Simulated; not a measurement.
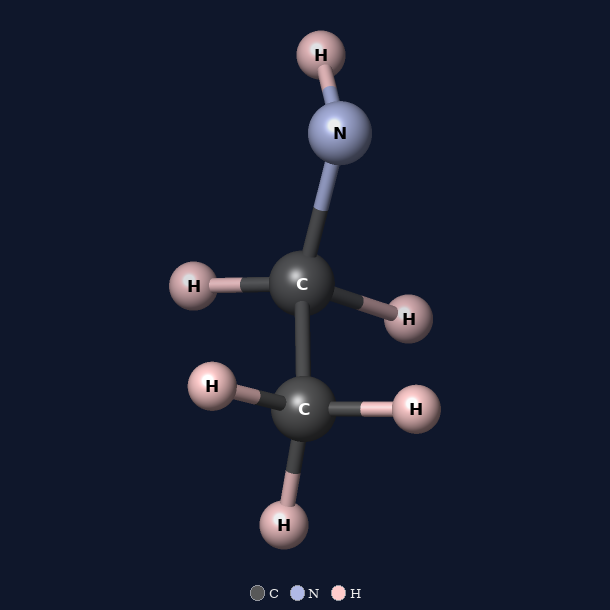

The picture comes from a calculation with the program.

The picture shows a molecular structure as a ball-and-stick model.

Charge 0, doublet. Geometry: relaxed with PBE0-D4/def2-TZVP with one coordinate held away from its value at the minimum.

> What is the molecular formula?

C2H6N, 9 atoms: 2 carbon, 6 hydrogen and 1 nitrogen.

> Describe its rings.

It has no ring.

Run time: the run behind this (9 atoms in its input) took 8.5 s of wall time on 4 threads (processor not recorded). The program was a development build.
